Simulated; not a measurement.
# Quasiparticle gap of WS2/WSe2 (heterobilayer)

How far does one-shot GW move the PBE gap of WS2/WSe2 (heterobilayer)?

Program: an electronic-structure code. Level of theory: PBE, then G0W0 on it, plane waves, PAW. Results are calculated unless marked as measured.

### 1. The structure

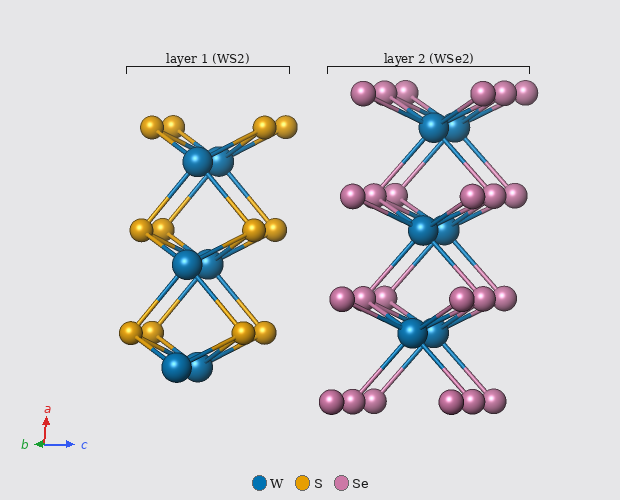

The cell as given, from the side, with the c axis across the page (tungsten blue, sulfur orange, selenium pink). 3×2×1 cells are drawn. Bonds to atoms that aren't drawn are left out. Some periodic images of atoms are drawn too.

The cell holds 6 atoms: 2 W, 2 S and 2 Se. Its edges and angles: a = 3.252 Å, b = 3.252 Å, c = 46.300 Å, α = 90.0°, β = 90.0°, γ = 120.0°. Regions: layer 1 (WS2), 3 atoms (1 W and 2 S); layer 2 (WSe2), 3 atoms (1 W and 2 Se). Vacuum lies along c.

The start is a generated structure, not a measured one. At the settings of the band run the largest force is still 0.13 eV/Å. Spin-orbit coupling is left out unless a step names it. The default PAW set here is soft_1. Its files were made with PBE. The Coulomb interaction is cut off across the vacuum.

### 2. Relaxation

A relaxation at this level of theory: leftover forces would pass straight into the levels.

This step: DFT, PBE-D3(BJ), plane waves, PAW.

Contents of input.yaml:

```yaml
crystal:
  lattice:
    - [3.2525, 0.0, 0.0]
    - [-1.62625, 2.8167476258, 0.0]
    - [0.0, 0.0, 46.3]
  atoms:
    - { symbol: W, position: [0.3333333333, 0.6666666667, 0.4309935205] }
    - { symbol: S, position: [0.6666666667, 0.3333333333, 0.4649028078] }
    - { symbol: S, position: [0.6666666667, 0.3333333333, 0.3970842333] }
    - { symbol: W, position: [0.6666666667, 0.3333333333, 0.5668466523] }
    - { symbol: Se, position: [0.0, 0.0, 0.6029157667] }
    - { symbol: Se, position: [0.0, 0.0, 0.5307775378] }
  periodic: [true, true, false]
kpoints:
  mp_grid: { grid: [9, 9, 1] }
hamiltonian:
  xc: pbe
  dispersion: d3bj
  pseudopotentials: { kind: paw, paw: { folder: "./paw" } }
scf:
  occupations: { method: fermi_dirac, width: 0.02 }
relax:
  f_tol: 0.01
  max_steps: 100
  cell: {}
```

Launch:

```console
$ dft run input.yaml --threads 3 --pin off --max-ram 92160MiB --backend cuda --events-out ev --progress --plain --runs-dir out --devices 1 --max-vram 13GiB
```

Numbers of over 12 decimals in the logs are rounded to 6 here.

What it wrote:

```text
GPUs: using 1 of 1 available (devices: 1).
Engine: dft, x86_64-unknown-linux-gnu
Pseudopotentials: kind: paw
Pseudopotential: W, paw, valence charge 14, recommended cutoff 420 eV (normal), <dir>
Pseudopotential: S, paw, valence charge 6, recommended cutoff 420 eV (normal), <dir>
Pseudopotential: Se, paw, valence charge 16, recommended cutoff 420 eV (normal), <dir>
Functional definition: PBE
  parameter kappa = 0.804
  parameter beta = 0.066725
  exchange = pbe_x(kappa = kappa, mu = beta*pi^2/3)
  correlation = pbe_c(beta = beta)
device memory: the entry about to start is reckoned to put 4.6 GiB on a device that reports 59.4 GiB free (of which the cap on the GPU budget leaves the run 13.0 GiB)
GPU FFT provider: cuFFT
GPU libraries: cuBLAS 13.8.2, cuFFT 12.4.0, cuSOLVER 12.3.4
Crystal: 6 atoms, lattice volume = 424.176 Å³
Basis set: ecut = 420 eV, 8435 PW (Γ), exchange–correlation on 48×48×640 points (8 copies of the dense FFT grid, shifted against one another)
Bands: 44, of which v1, the nominal top of the filled ones, is band 36 counted from 1 (35 counted from 0)
Symmetry: 6 space group operations
Space group: P3m1 (ITA 156), of the structure as read, at distance tolerance 7.5e-5 Å
k-points: 12 of 81 (time reversal used)
Non-local potential: W, projectors of the file, l = 0: 3, l = 1: 2, l = 2: 2, l = 3: 1
Non-local potential: S, projectors of the file, l = 0: 2, l = 1: 2, l = 2: 1
Non-local potential: Se, projectors of the file, l = 0: 2, l = 1: 2, l = 2: 3, l = 3: 1
PAW form: soft (Blöchl's): semilocal exchange-correlation on the pseudo side does not see the compensation charge
PAW one-centre angular grid: W, 590 points (default); XC on 64 Gauss nodes
PAW one-centre angular grid: S, 110 points (default); XC on 64 Gauss nodes
PAW one-centre angular grid: Se, 590 points (default); XC on 64 Gauss nodes
Initial wavefunctions: pseudopotential atomic-orbital guess
GPU buffer pool allocated for 184320 grid points (all kernels)
GPU transforms: local potential and band sums: pruned to the plane-wave sphere, on 24×24×320
Functional: x = pbe(κ = 0.804, μ = 0.219515), c = pbe(β = 0.066725)
SCF iter   1: F=—  HF=-33521.127777 eV  |F-HF|=—  |Δ(HF+E_count)|=         —  Δρ=2.16e-2  dr2=2.63e0  ethr=3.10e-3  ⟨swp⟩=17.8  Hψ=3698  notcnv=0
preconditioner: auto → Resta (q_TF=auto, 2.030 Å⁻¹)  ε∞=2.5  [insulator: Δε(μ)=1.158 eV  Ē_g=8.727 eV  σ=0.020 eV  W_gap=1.00  n_scr=28 (ndim 8)  ℏωp=10.8 eV  f_vac=0.713  D(μ)=0.00/eV (n_scr^D=0)  ε∞_Penn≈2.5  vacuum switching on, ρ_ref=5.5e-3 e/Å³]
SCF iter   2: F=—  HF=-33520.540412 eV  |F-HF|=—  |Δ(HF+E_count)|=   5.87e-1  Δρ=1.04e-2  dr2=7.05e-1  ethr=3.10e-3  ⟨swp⟩=4.1  Hψ=1135  notcnv=0  defer=19
SCF iter   3: F=—  HF=-33520.461889 eV  |F-HF|=—  |Δ(HF+E_count)|=   7.85e-2  Δρ=6.34e-3  dr2=3.17e-1  ethr=9.79e-4  ⟨swp⟩=4.0  Hψ=985  notcnv=0  defer=25
SCF iter   4: F=—  HF=-33520.422922 eV  |F-HF|=—  |Δ(HF+E_count)|=   3.90e-2  Δρ=1.88e-3  dr2=2.27e-2  ethr=4.40e-4  ⟨swp⟩=4.1  Hψ=1069  notcnv=0  defer=20
SCF iter   5: F=—  HF=-33520.426102 eV  |F-HF|=—  |Δ(HF+E_count)|=   3.18e-3  Δρ=1.13e-3  dr2=4.36e-2  ethr=3.15e-5  ⟨swp⟩=5.0  Hψ=1263  notcnv=0  defer=20
SCF iter   6: F=—  HF=-33520.422669 eV  |F-HF|=—  |Δ(HF+E_count)|=   3.43e-3  Δρ=2.82e-4  dr2=1.74e-3  ethr=3.15e-5  ⟨swp⟩=3.6  Hψ=862  notcnv=0  defer=23
SCF iter   7: F=—  HF=-33520.422753 eV  |F-HF|=—  |Δ(HF+E_count)|=   8.48e-5  Δρ=2.22e-4  dr2=6.01e-4  ethr=2.41e-6  ⟨swp⟩=3.4  Hψ=1029  notcnv=0  defer=23
SCF iter   8: F=—  HF=-33520.422824 eV  |F-HF|=—  |Δ(HF+E_count)|=   7.09e-5  Δρ=1.10e-4  dr2=1.14e-4  ethr=8.34e-7  ⟨swp⟩=2.8  Hψ=715  notcnv=0  defer=23
SCF iter   9: F=—  HF=-33520.422619 eV  |F-HF|=—  |Δ(HF+E_count)|=   2.06e-4  Δρ=5.23e-5  dr2=3.16e-5  ethr=1.58e-7  ⟨swp⟩=3.3  Hψ=976  notcnv=0  defer=23
SCF iter  10: F=—  HF=-33520.423059 eV  |F-HF|=—  |Δ(HF+E_count)|=   4.40e-4  Δρ=2.15e-5  dr2=3.92e-6  ethr=4.38e-8  ⟨swp⟩=3.2  Hψ=1003  notcnv=0  defer=23
SCF iter  11: F=—  HF=-33520.423060 eV  |F-HF|=—  |Δ(HF+E_count)|=   1.58e-6  Δρ=5.93e-6  dr2=2.92e-7  ethr=5.45e-9  ⟨swp⟩=3.2  Hψ=938  notcnv=0  defer=23
SCF iter  12: F=—  HF=-33520.423061 eV  |F-HF|=—  |Δ(HF+E_count)|=   2.37e-7  Δρ=3.40e-6  dr2=1.55e-7  ethr=1.39e-10  ⟨swp⟩=8.2  Hψ=2552  notcnv=0
SCF iter  13: F=-33520.423061 eV  HF=-33520.423061 eV  |F-HF|=6.55e-9  |Δ(HF+E_count)|=   4.12e-9  Δρ=1.20e-6  dr2=6.32e-9  ethr=1.39e-10  ⟨swp⟩=6.0  Hψ=1996  notcnv=0
SCF 1 converged in 13 iterations: F = -33520.423061 eV  dr2 = 6.32e-9
  greatest PAW one-centre occupation: 1.000 electrons in one spin orbital (limit 2), on the Se atom at site 5 (counted from 0), in its partial waves of l = 2
relax step   1: F+E_penalty+E_count = -33520.42306067 eV  Δ(F+E_penalty+E_count) = +0.000e0 eV  max|allowed force component| = 4.971e-1 eV/Å  Δτ_max = 0.0000 Å  P = -3.311 N/m  Ω = 424.176 Å³  fix = [c, alpha, beta]  reactions: c -0.000 N/m  (13 SCF iters, dr2 threshold 1.00e-7 eV, accepted)
[...]
relax step   2: F+E_penalty+E_count = -33520.41800877 eV  Δ(F+E_penalty+E_count) = +5.052e-3 eV  max|allowed force component| = 7.698e-1 eV/Å  Δτ_max = 0.1941 Å  P = +2.055 N/m  Ω = 407.876 Å³  energy of the carried Pulay correction = +1.184e-3 eV  fix = [c, alpha, beta]  (10 SCF iters, dr2 threshold 6.00e-7 eV, rejected (line search))
[...]
relax step   3: F+E_penalty+E_count = -33520.46931731 eV  Δ(F+E_penalty+E_count) = -4.626e-2 eV  max|allowed force component| = 1.174e-1 eV/Å  Δτ_max = 0.0589 Å  P = -0.388 N/m  Ω = 415.634 Å³  energy of the carried Pulay correction = +6.147e-4 eV  fix = [c, alpha, beta]  reactions: c -0.000 N/m  (16 SCF iters, accepted)
[...]
relax step   4: F+E_penalty+E_count = -33520.47066791 eV  Δ(F+E_penalty+E_count) = -1.351e-3 eV  max|allowed force component| = 8.033e-2 eV/Å  Δτ_max = 0.0135 Å  P = -0.271 N/m  Ω = 415.572 Å³  energy of the carried Pulay correction = +6.192e-4 eV  fix = [c, alpha, beta]  reactions: c -0.000 N/m  (8 SCF iters, dr2 threshold 6.00e-7 eV, accepted)
[...]
relax step   5: F+E_penalty+E_count = -33520.47252908 eV  Δ(F+E_penalty+E_count) = -1.861e-3 eV  max|allowed force component| = 9.939e-3 eV/Å  Δτ_max = 0.0547 Å  P = +0.029 N/m  Ω = 415.435 Å³  energy of the carried Pulay correction = +6.292e-4 eV  fix = [c, alpha, beta]  reactions: c +0.000 N/m  (10 SCF iters, dr2 threshold 4.03e-7 eV, accepted)
[...]
relax step   6: F+E_penalty+E_count = -33520.47261676 eV  Δ(F+E_penalty+E_count) = -8.768e-5 eV  max|allowed force component| = 4.928e-3 eV/Å  Δτ_max = 0.0105 Å  P = -0.003 N/m  Ω = 415.484 Å³  energy of the carried Pulay correction = +6.256e-4 eV  fix = [c, alpha, beta]  reactions: c -0.000 N/m  (14 SCF iters, accepted)
[...]
relax step   7: F+E_penalty+E_count = -33520.47200862 eV  Δ(F+E_penalty+E_count) = +6.081e-4 eV  max|allowed force component| = 5.075e-3 eV/Å  Δτ_max = 0.0000 Å  P = -0.005 N/m  Ω = 415.484 Å³  fix = [c, alpha, beta]  reactions: c -0.000 N/m  stress off target by 5.10e-3 N/m on what of the cell is left free  SCF on the basis re-selected at this cell (its energy is not comparable with the rows above)  (9 SCF iters)
basis re-selected at this cell: Δ(F+E_penalty+E_count) = +6.081e-4 eV, ΔP = -0.002 N/m vs the last step (what re-selecting the basis moved, of the pressure what is left beyond the Pulay correction that the steps carried, after the strain that the cell walked since its last selection, with what the two solves' SCF thresholds leave and, on support functions, any second-order correction that the steps lacked; it is no m [...]
SCF converged after 9 iterations
Free energy (F): -33520.472009 eV
Harris-Foulkes:  -33520.472009 eV  (|F-HF|=2.91e-10)
Internal energy: -33520.472009 eV  (E = F + TS)
E sigma→0 (E₀):  -33520.472009 eV
Fermi energy:    -4.548856 eV
--- Per-component energies (eV) ---
  E_band       = -2279.323488
  E_kinetic    = 1279.282749
  E_local      = -415637.435764  (includes V_loc(G=0)·N_el)
  E_nonlocal   = -690.158978
  E_hartree    = 207149.392465
  E_xc         = -884.958604
  E_vxc        = -811.129736  (∫ρ·V_xc dr)
  E_paw        = -22632.047544  (= ΣΔE_a)
  E_vpaw       = -718.666144  (= ΣTr[D̂ρ^β])
  E_aug_tail   = -0.000420  (compensation charges beyond the density's cutoff)
  E_ewald      = 197897.782854
  E_disp       = -2.328767  (pairwise vdW)
  E_smearing   = -0.000000  (= −TS)
  E_closure    = 0.000000  (closes the sum)
  Σ components = -33520.472009   (vs F -33520.472009, Δ=0.00e0)
--- Forces (eV/Å), atoms counted from 1 ---
  atom   1  W     -0.00000000    -0.00000000     0.00229354
  atom   2  S     -0.00000000     0.00000000    -0.00085295
  atom   3  S      0.00000000     0.00000000    -0.00010181
  atom   4  W      0.00000000    -0.00000000     0.00320539
  atom   5  Se     0.00000000     0.00000000     0.00053136
  atom   6  Se     0.00000000     0.00000000    -0.00507538
  max |Σ_I F_I| component: 1.63e-7 eV/Å
--- 2D stress c σ (N/m, compression-positive) ---
       -0.005100      -0.000000      -0.000000
       -0.000000      -0.005100       0.000000
       -0.000000       0.000000      -0.000000
  P = ½ c Tr σ = -0.0051 N/m
--- Band table (eV; the first three rows and the last of 12) ---
  k-point 0: bands = [... 32 lower, -6.0509, -6.0509, -5.8560, -5.0618, -2.8992, -2.8992, -2.6978, -2.6978, ... 4 higher]
  k-point 1: bands = [... 32 lower, -6.3776, -6.1662, -5.8776, -5.3373, -3.0351, -2.9628, -2.8708, -2.5487, ... 4 higher]
  k-point 2: bands = [... 32 lower, -6.6624, -6.5377, -6.2764, -6.0081, -3.4464, -3.1571, -3.0294, -2.6451, ... 4 higher]
  k-point 11: bands = [... 32 lower, -7.8806, -7.6705, -5.6915, -5.0784, -4.0346, -3.1125, -2.5097, -2.3507, ... 4 higher]
--- Relaxed structure (6 steps of the walk, 5 accepted, 1 SCFs on fresh bases) ---
  F+E_penalty+E_count = -33520.47200862 eV   max|allowed force component| = 5.075e-3 eV/Å   (the final SCF, on the basis selected at the relaxed cell)
  cell:  # Å, volume = 415.4839 Å³
    - [3.219002, 0, 0]
    - [-1.609501, 2.787738, 0]
    - [0, 0, 46.3]
  atoms:
    - { symbol: W, position: [0.333333, 0.666667, 0.431843] }
    - { symbol: S, position: [0.666667, 0.333333, 0.465362] }
    - { symbol: S, position: [0.666667, 0.333333, 0.398254] }
    - { symbol: W, position: [0.666667, 0.333333, 0.566008] }
    - { symbol: Se, position: [-3.083095350165055e-17, -1.2335811382928862e-17, 0.602924] }
    - { symbol: Se, position: [-3.257495837279187e-17, -1.2335811382928862e-17, 0.529130] }
```

Elapsed: 50 s, on 1 × NVIDIA H100 80GB HBM3 (shared by 6 runs) with 3 threads of AMD EPYC 7R13 (Zen 3), shared host; peak memory 1.1 GiB; 32 s of CPU time.

The steps of the relaxation:

```csv
step,energy less that of the first step (eV),largest force component (eV/Å),volume (Å³)
1,0.0000,0.4971,424.18
2,0.0051,0.7698,407.88
3,-0.0463,0.1174,415.63
4,-0.0476,0.0803,415.57
5,-0.0495,0.0099,415.43
6,-0.0496,0.0049,415.48
7*,-0.0489,0.0051,415.48
```

Relaxation steps marked * repeat the geometry before them on a plane-wave basis chosen anew for their cell, so energy and pressure can jump there. Relaxation step 2 was tried and not accepted.

The run keeps the 6 symmetry operations that it works with, so distortions that break them were not tested.

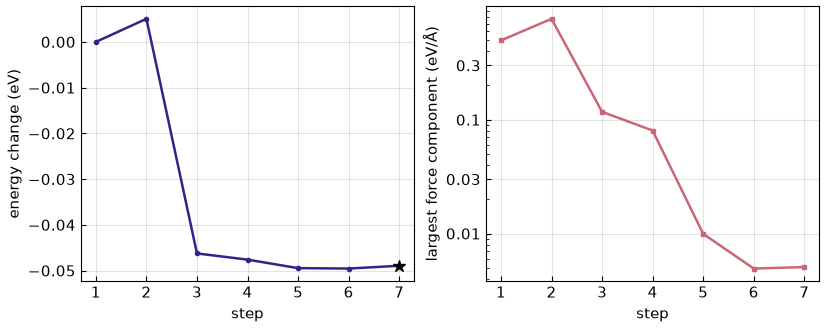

Energy and largest force along the relaxation. Stars mark steps on a basis chosen anew.

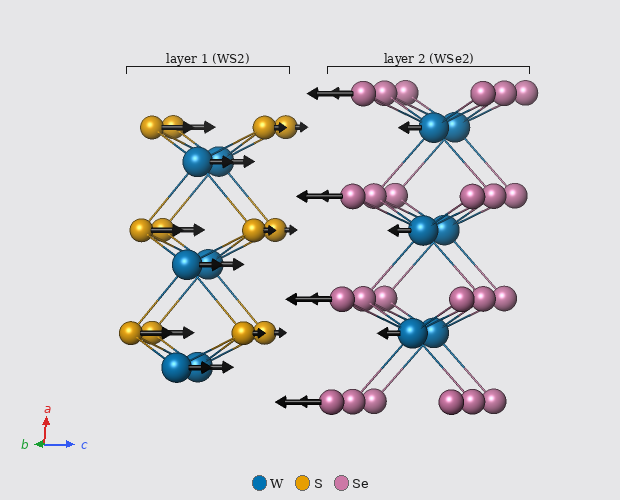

Displacements in the relaxation, exaggerated, measured against the changing cell; the longest in the cell stands for 0.08 Å. Bonds to atoms that aren't drawn are left out. 3×2×1 cells are drawn. Some periodic images of atoms are drawn too.

```csv
cell as run,before,after,change
a (Å),3.252,3.219,-1.0 %
b (Å),3.252,3.219,-1.0 %
```

The atoms that moved most (Å, along periodic axes as changes of fractional coordinates times the final cell, across vacuum about the mean position):

```csv
atom,dx,dy,dz,length
Se6,0.000,0.000,-0.076,0.076
S3,0.000,0.000,0.054,0.054
W1,0.000,0.000,0.039,0.039
W4,0.000,0.000,-0.039,0.039
S2,0.000,0.000,0.021,0.021
```

The relaxed structure:

```xyz
6
Lattice="3.2190 0.0000 0.0000 -1.6095 2.7877 0.0000 0.0000 0.0000 46.3000" Properties=species:S:1:pos:R:3
W     0.0000    1.8585   19.9943
S     1.6095    0.9292   21.5463
S     1.6095    0.9292   18.4391
W     1.6095    0.9292   26.2062
Se    0.0000    0.0000   27.9154
Se    0.0000    0.0000   24.4987
```

### 3. Bands along the symmetry lines

Levels along a band path, at the cheap level, show where the edges lie and whether the meshes to come will hold them.

This step: DFT, PBE, plane waves, PAW.

The cell differs from the one that the last finished run ended in (c 46.300 → 42.200 Å).

Contents of input.yaml:

```yaml
crystal:
  lattice:
    - [3.2190022178, 0.0, 0.0]
    - [-1.6095011089, 2.7877376955, 0.0]
    - [0.0, 0.0, 42.2]
  atoms:
    - { symbol: W, position: [0.3333333333, 0.6666666667, 0.4245745955] }
    - { symbol: S, position: [0.6666666667, 0.3333333333, 0.4613509029] }
    - { symbol: S, position: [0.6666666667, 0.3333333333, 0.3877223768] }
    - { symbol: W, position: [0.6666666667, 0.3333333333, 0.5717748791] }
    - { symbol: Se, position: [0.0, 0.0, 0.6122776232] }
    - { symbol: Se, position: [0.0, 0.0, 0.5313146296] }
  periodic: [true, true, false]
kpoints:
  mp_grid: { grid: [9, 9, 1] }
  band_path:
    path:
      - [0, 0, 0]
      - [0.5, 0, 0]
      - [0.3333333333333, 0.3333333333333, 0]
      - [0, 0, 0]
    npoints: 10
hamiltonian:
  xc: pbe
  pseudopotentials: { kind: paw, paw: { folder: "./paw" } }
scf:
  occupations: { method: fermi_dirac, width: 0.02 }
  n_extra_bands: 6
output:
  eigenvalues: true
  forces: true
  stress: true
  write_density: true
  write_potential: true
  elf: true
  volumetric_format: npy
```

What it wrote:

```text
[...]
GPUs: using 1 of 1 available (devices: 1).
[...]
GPU FFT provider: cuFFT
GPU libraries: cuBLAS 13.8.2, cuFFT 12.4.0, cuSOLVER 12.3.4
Crystal: 6 atoms, lattice volume = 378.692 Å³
Basis set: ecut = 420 eV, 7521 PW (Γ), exchange–correlation on 48×48×576 points (8 copies of the dense FFT grid, shifted against one another)
Bands: 42, of which v1, the nominal top of the filled ones, is band 36 counted from 1 (35 counted from 0)
Symmetry: 6 space group operations
[...]
k-points: 12 of 81 (time reversal used)
[...]
GPU buffer pool allocated for 165888 grid points (all kernels)
[...]
SCF iter   1: F=—  HF=-33518.857003 eV  |F-HF|=—  |Δ(HF+E_count)|=         —  Δρ=2.24e-2  dr2=2.64e0  ethr=3.10e-3  ⟨swp⟩=15.2  Hψ=3195  notcnv=0
[...]
SCF iter  12: F=-33518.143251 eV  HF=-33518.143251 eV  |F-HF|=7.39e-9  |Δ(HF+E_count)|=   6.74e-8  Δρ=1.98e-6  dr2=3.09e-8  ethr=1.39e-10  ⟨swp⟩=29.8  Hψ=6418  notcnv=0
SCF 1 converged in 12 iterations: F = -33518.143251 eV  dr2 = 3.09e-8
[...]
NSCF: frozen V_eff on 31 k-points
WARN: The input density's exchange-correlation potential varies sharply where the density is thin. Do not read a vacuum level from v_tot or v_xc, or from such a field of the output density. On a cell that repeats whose density bears no net charge and no dipole along the vacuum's axis use v_es (v_loc + v_h of the components); under efield.dipole_correction with no amplitude use v_es + v_field, which holds any external [...]
SCF converged after 12 iterations
Free energy (F): -33518.143251 eV
[...]
Internal energy: -33518.143251 eV  (E = F + TS)
E sigma→0 (E₀):  -33518.143251 eV
Fermi energy:    -4.549057 eV
[...]
--- Forces (eV/Å), atoms counted from 1 ---
  atom   1  W      0.00000000    -0.00000000    -0.08965188
  atom   2  S     -0.00000000     0.00000000    -0.02485002
  atom   3  S      0.00000000     0.00000000    -0.11191762
  atom   4  W      0.00000000    -0.00000000     0.07915776
  atom   5  Se     0.00000000     0.00000000     0.13254598
  atom   6  Se     0.00000000     0.00000000     0.01471491
  max |Σ_I F_I| component: 8.65e-7 eV/Å
--- 2D stress c σ (N/m, compression-positive) ---
        4.303562       0.000000       0.000000
        0.000000       4.303562       0.000000
        0.000000       0.000000       0.000000
  P = ½ c Tr σ = 4.3036 N/m
--- Band table (eV; the first three rows and the last of 12) ---
  k-point 0: bands = [... 32 lower, -6.0510, -6.0510, -5.8562, -5.0619, -2.8994, -2.8994, -2.6980, -2.6980, ... 2 higher]
  k-point 1: bands = [... 32 lower, -6.3777, -6.1664, -5.8778, -5.3375, -3.0353, -2.9630, -2.8711, -2.5490, ... 2 higher]
  k-point 2: bands = [... 32 lower, -6.6626, -6.5378, -6.2767, -6.0082, -3.4466, -3.1573, -3.0296, -2.6453, ... 2 higher]
  k-point 11: bands = [... 32 lower, -7.8808, -7.6706, -5.6917, -5.0785, -4.0349, -3.1126, -2.5099, -2.3509, ... 2 higher]
```

It took 21 s on 1 × NVIDIA H100 80GB HBM3 (shared by 6 runs) with 3 threads; peak memory 1.1 GiB.

This step gave:

```
filled bands                    : 36
gap                             : 1.027 eV
valence top at                  : Γ
conduction bottom at            : K
least direct gap                : 1.044 eV
cell height                     : 42.2 Å
thickness between outer atoms   : 9.476 Å
ionisation potential (top face) : 4.974 eV
electron affinity (top face)    : 3.947 eV
```

The gap is indirect, with the least direct gap 0.017 eV higher.

The electronic bands at the labelled points (eV, zero at the top of the highest nominally filled band):

```csv
point,band 33,band 34,band 35,band 36,band 37,band 38,band 39,band 40
Γ,-0.99,-0.99,-0.79,0.00,2.16,2.16,2.36,2.36
M,-2.02,-1.51,-1.10,-0.70,2.07,2.55,2.75,2.79
K,-2.82,-2.61,-0.63,-0.02,1.03,1.95,2.55,2.71
Γ,-0.99,-0.99,-0.79,0.00,2.16,2.16,2.36,2.36
```

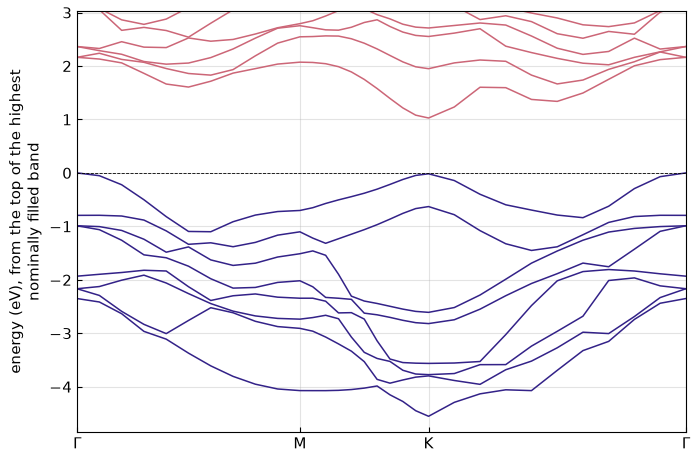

Electronic bands along the path; lines of filled and empty bands in two colours.

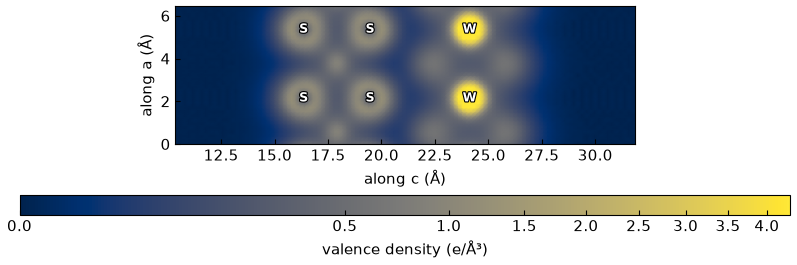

Valence density in the ca plane at fractional y = 0.333, with atoms of S and W within 0.2 Å of it. It is the smooth field of the valence electrons, not physical close to the nuclei. The colour scale is stretched toward low values. The far vacuum is left out of the map.

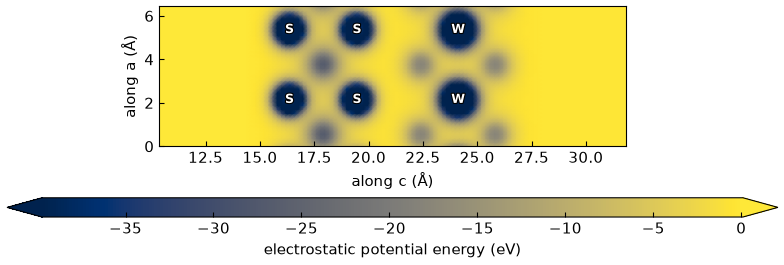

Electrostatic potential energy in the ca plane at fractional y = 0.333, with atoms of S and W within 0.2 Å of it. With pseudopotentials it is smooth inside the atoms' cores, unlike the true potential. The far vacuum is left out of the map.

(Part 1 of 2 ends here.)

[Paths, hosts, dates, memory and timing lines, banners, echoed tables and standing remarks are left out of the program output.]

[Logs are printed without paths, hosts, clocks, repeated set-up lines and the standing remarks that a program may print on its own settings, such as how far it seeks lower states.]

[Runs of the session that timed out or met a known fault of the program may be left out.]

[Cells called generated may have been cut or substituted from an entry of the Crystallography Open Database or the Materials Project.]

[Hosts, paths, dates, database ids (printed as entryN), source tags and the programs' standing remarks are cut or masked in the printed files.]
